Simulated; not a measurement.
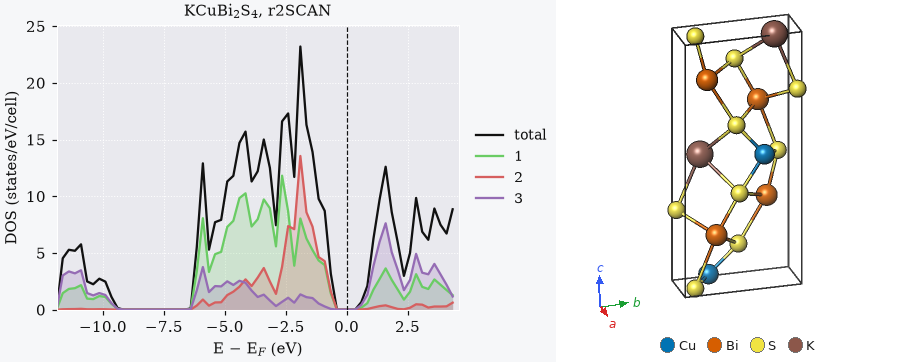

Density of states, beside the structure. Energies are counted from the Fermi level. The partial curves are projected on Löwdin-orthogonalised atomic shells.

The material is KCuBi₂S₄, space group P1, 16 atoms in the cell, a distorted cell.

Method: DFT with r2SCAN, PAW plane waves, no spin polarisation, 5×3×2 k mesh, 500 eV cutoff, Fermi-Dirac smearing of 0.1 eV.

The numbered curves are projections. Which is which? The candidates: Bi, Cu, S.

1 is S; 2 is Cu; 3 is Bi.

Is there a gap at the Fermi level, and how wide?

There is a gap; over the k points computed it is 1.06 eV.

The atoms aren't at rest in this cell (largest force 0.5 eV/Å), so the relaxed material can differ. Spin-orbit coupling is left out, which matters for Bi.

Run time: the run behind this (16 atoms in its input) took 3.6 min of wall time on 2 threads (processor not recorded). The program was a development build.
